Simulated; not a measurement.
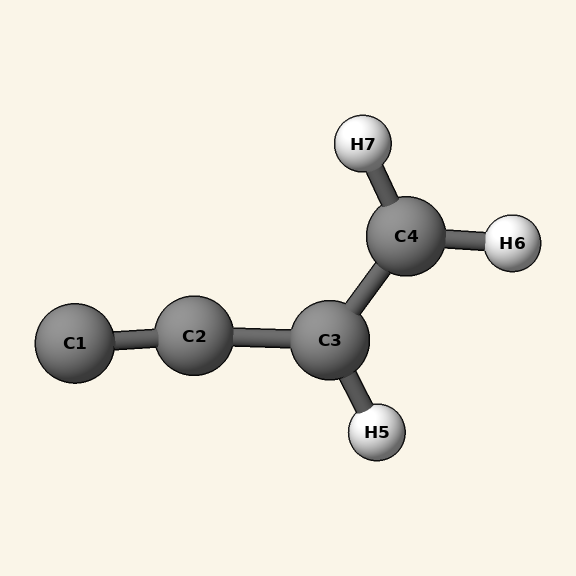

The questions are on Mulliken charges. Charge 0, doublet. The computed structure is the end point of a PBE-D4/def2-SVP optimisation. No frequency run is at hand to confirm it as a minimum. Method: UKS PBE-D4/def2-SVP.

List the Mulliken charges.

```
atom  value (e)
  C1      −0.26
  C2       0.11
  C3      −0.07
  C4       0.01
  H5       0.07
  H6       0.07
  H7       0.07
```

Mulliken values depend strongly on the basis set and can even reverse the polarity of a bond.

A run of the calculation behind this (7 atoms in its input) took 29 s on 2 threads of Intel Xeon Platinum 8259CL. The host was shared, so the time is rough. The program was a development build.
